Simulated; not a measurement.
**A ladder of methods for C2H3AlF2 (SMILES C=[CH][Al]([F])[F])**

C2H3AlF2 has 8 atoms, charge 0, and is taken as a singlet. As SMILES, `C=[CH][Al]([F])[F]`. Geometry: relaxed at PBE0-D4/def2-TZVP.

```xyz
8

C     0.4453    0.0013    1.3238
C    -0.2282   -0.5694    0.3226
Al   -0.2806    0.2514   -1.4079
F    -1.0905   -0.4019   -2.6778
F     0.5096    1.6698   -1.6603
H     0.9813    0.9387    1.1984
H     0.4946   -0.4388    2.3176
H    -0.7394   -1.5082    0.5281
```

Each level gives the energy change with the C1–H6 bond stretched from 1.087 to 1.631 Å (eV). The values are calculated.

```csv
level,kind,program,value (eV),CPU time (all runs)
SVWN5/def2-SVP (restricted),LDA,unnamed code,1.86,3.1 s
PBE/def2-SVP (restricted),GGA,unnamed code,1.88,4.8 s
r2SCAN/def2-SVP (restricted),meta-GGA,unnamed code,2.00,9 s
CAM-B3LYP/def2-SVP (restricted),range-separated hybrid,unnamed code,2.08,6.4 s
HSE06/def2-SVP (restricted),range-separated hybrid,unnamed code,2.07,6.1 s
wB97M-V/def2-SVP (restricted),range-separated hybrid,unnamed code,2.07,50 s
RPA@PBE0/def2-SVP (restricted),RPA,unnamed code,2.07,9.4 s
MP2/def2-SVP (restricted),perturbation theory,unnamed code,2.14,2.6 s
```

The first shape isn't each level's own minimum. The values span 1.86 to 2.14 eV. CPU times are rough (shared hosts, several kinds of processor): they show what a rung costs within a factor of a few.

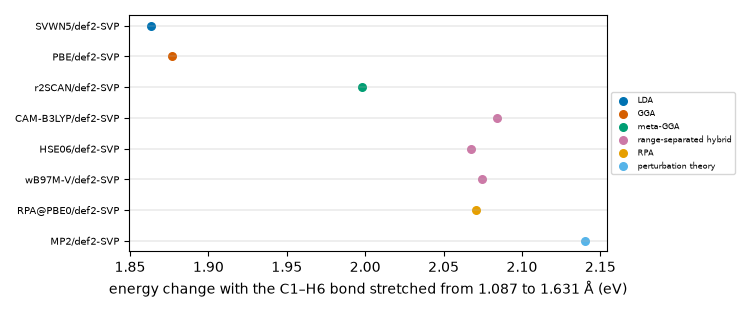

The values of the table, level by level.

Hardware used for the timed runs behind this: one thread of AMD EPYC 9R45 (Zen 5). The machines were shared, and the program was a development build.
